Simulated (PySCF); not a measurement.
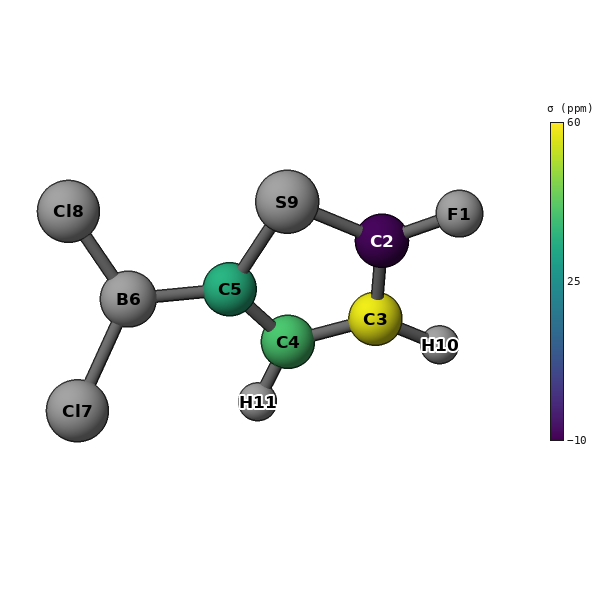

Atoms are coloured by their isotropic NMR shieldings (C only, the others grey). Geometry: a frame of a GFN2-xTB molecular-dynamics simulation, not a minimum. Method: GIAO PBE0/pcSseg-1 NMR shielding, non-relativistic, gas phase (PySCF 2.14.0).

Q: Which C atom is the most shielded (lowest chemical shift)?

A: C3 (57.5 ppm).

Q: Which C atom is the least shielded (highest chemical shift)?

A: C2 (−8.7 ppm).

Q: How wide is the range of C shifts?

A: 66.2 ppm.

List the isotropic NMR shieldings of the C atoms.

```json
{"atom": "C2", "σ (ppm)": "−8.7"}
{"atom": "C3", "σ (ppm)": "57.5"}
{"atom": "C4", "σ (ppm)": "39.9"}
{"atom": "C5", "σ (ppm)": "34.2"}
```

Time and hardware: the PBE0/pcSseg-1 NMR shielding run behind this (11 atoms in its input) needed 66 s of wall time on one thread (processor not recorded).
